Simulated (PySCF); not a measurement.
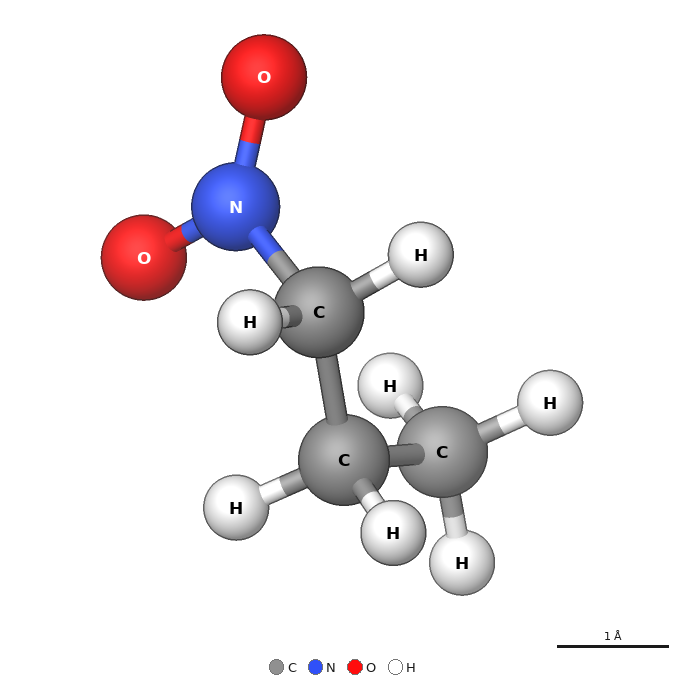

Rendered structure (ball-and-stick style).

The geometry was computed by an optimisation with PBE0-D3(BJ)/def2-SVP. No frequency run is at hand to confirm it as a minimum.

What is the molecular formula?

C3H7NO2, 13 atoms: 3 carbon, 7 hydrogen, 1 nitrogen and 2 oxygen.

Write the SMILES.

CCC[N+](=O)[O-]

Does it have rings?

It has no ring.

How many bonds of each kind are drawn?

7 C–H, 2 C–C, 2 N–O, 1 C–N.

Time and hardware: the PBE0-D3(BJ)/def2-SVP geometry optimisation behind this took 81 s (wall time) on one thread of Arm Neoverse V1. Shared host.
